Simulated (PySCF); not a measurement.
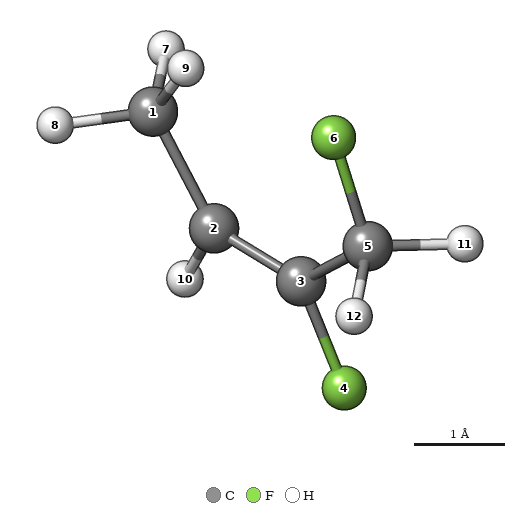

The input geometry (ball-and-stick view, seen at a tilt; atoms are numbered from 1 in the order of the input).

# NMR shielding calculation, with input and output: C₄H₆F₂

System: C₄H₆F₂.
Method: GIAO B97-D/pcSseg-2 NMR shielding, non-relativistic, gas phase (PySCF 2.14.0).

The geometry comes from this level: PBE0-D3(BJ)/def2-SVP. Figures and captions count atoms from 1; the log counts them from 0 in places.

The input:
```
{"job": {"kind": "nmr", "xc": "B97-D", "basis": "pcSseg-2", "pop": false}, "charge": 0, "multiplicity": 1}
C      1.625593    -0.558693    -0.347792
C      0.591314     0.499830    -0.539981
C     -0.687538     0.486541    -0.171702
F     -1.463178     1.554970    -0.433631
C     -1.531656    -0.534010     0.525594
F     -0.862696    -1.684124     0.825930
H      2.017063    -0.897681    -1.321112
H      2.485537    -0.155312     0.211742
H      1.240008    -1.429587     0.191963
H      0.900506     1.420207    -1.048680
H     -2.395515    -0.774057    -0.120671
H     -1.929267    -0.090969     1.456643
```

The first line tells a small driver script what to run in PySCF; the rest is the geometry in Å.

Launch command:
```bash
OMP_NUM_THREADS=1 python <driver script> task.json out
```

Log:
```
coarse grid: 10240 points
cycle   1  E = -355.5151227154  dE =  5.459e-01  |g| = 7.976e-01  |ddm| = 2.377e+00
cycle   2  E = -355.2444415379  dE =  2.707e-01  |g| = 1.460e+00  |ddm| = 1.684e+00
cycle   3  E = -355.6132416906  dE = -3.688e-01  |g| = 2.238e-01  |ddm| = 1.242e+00
cycle   4  E = -355.6240173130  dE = -1.078e-02  |g| = 9.119e-02  |ddm| = 2.253e-01
cycle   5  E = -355.6256496786  dE = -1.632e-03  |g| = 3.442e-02  |ddm| = 7.662e-02
cycle   6  E = -355.6259033532  dE = -2.537e-04  |g| = 7.056e-03  |ddm| = 2.464e-02
cycle   7  E = -355.6259150242  dE = -1.167e-05  |g| = 9.516e-04  |ddm| = 5.316e-03
cycle   8  E = -355.6259151547  dE = -1.305e-07  |g| = 5.057e-04  |ddm| = 1.093e-03
final grid: 100272 points
cycle   9  E = -355.6163230445  dE = -1.411e-04  |g| = 2.119e-02  |ddm| = 8.486e-02
cycle  10  E = -355.6161409054  dE =  1.821e-04  |g| = 4.048e-02  |ddm| = 3.309e-02
cycle  11  E = -355.6163848661  dE = -2.440e-04  |g| = 2.117e-03  |ddm| = 2.303e-02
cycle  12  E = -355.6163856444  dE = -7.782e-07  |g| = 9.632e-04  |ddm| = 1.968e-03
cycle  13  E = -355.6163858249  dE = -1.805e-07  |g| = 3.051e-04  |ddm| = 7.496e-04
cycle  14  E = -355.6163858483  dE = -2.343e-08  |g| = 7.159e-05  |ddm| = 2.718e-04
cycle  15  E = -355.6163858492  dE = -9.292e-10  |g| = 2.928e-05  |ddm| = 6.267e-05
```

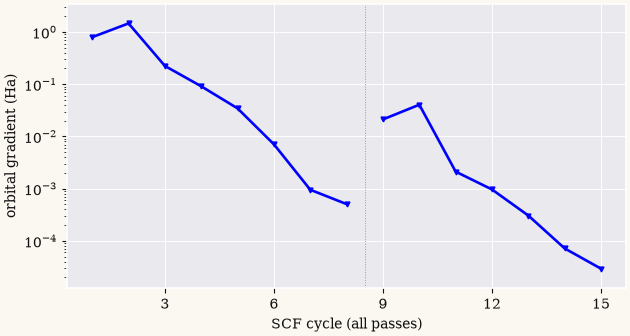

Convergence of the self-consistent field: orbital gradient against the SCF cycle. The dotted line marks the change from a coarse to the final integration grid. The first 8 cycles use a coarse grid, the final grid takes over at cycle 9, and the field converges after 15 cycles in all.

```
converged SCF energy = -355.6163858492

GIAO shielding tensors (ppm)
atom      isotropic    diamagn.    paramagn.     s11        s22        s33       span
  0 C      168.049     239.453     -71.404    153.336    172.420    178.392     25.056
  1 C       71.099     255.779    -184.681    -16.655     83.146    146.805    163.460
  2 C       17.709     254.451    -236.742    -73.494     59.027     67.594    141.087
  3 F      289.359     469.592    -180.232    216.810    298.969    352.299    135.489
  4 C       92.756     235.238    -142.482     58.363     69.245    150.659     92.296
  5 F      420.632     472.473     -51.841    385.629    416.620    459.648     74.019
  6 H       29.796      28.001       1.795     25.948     27.537     35.905      9.957
  7 H       29.829      28.294       1.535     25.948     27.590     35.950     10.002
  8 H       28.599      29.875      -1.276     22.814     29.732     33.250     10.435
  9 H       26.030      31.649      -5.619     23.909     25.534     28.648      4.740
 10 H       26.251      27.541      -1.291     22.940     26.327     29.485      6.545
 11 H       26.226      27.860      -1.635     22.968     26.283     29.425      6.457
```

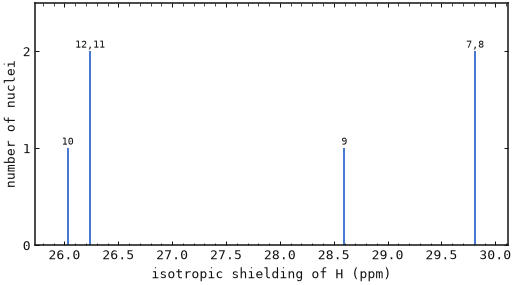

Isotropic shieldings of the hydrogen nuclei in this fixed geometry, labelled by atom number; shielding grows to the right, so chemical shift grows to the left. The least shielded is H10 (26.0 ppm), the most shielded H8 (29.8 ppm).

Results in brief:

- outcome: converged
- total energy: −355.616386 hartree
- HOMO: −5.90 eV
- LUMO: −0.51 eV
- dipole moment: 0.17 D
- isotropic shielding, C: 17.7 to 168.0 ppm
- isotropic shielding, F: 289.4 to 420.6 ppm
- isotropic shielding, H: 26.0 to 29.8 ppm
- hardware: 1 CPU thread, shared host
- wall time: 46 s
- peak memory: 0.94 GiB

Hardware used: one thread of Arm Neoverse V2. The machine was shared with other jobs.
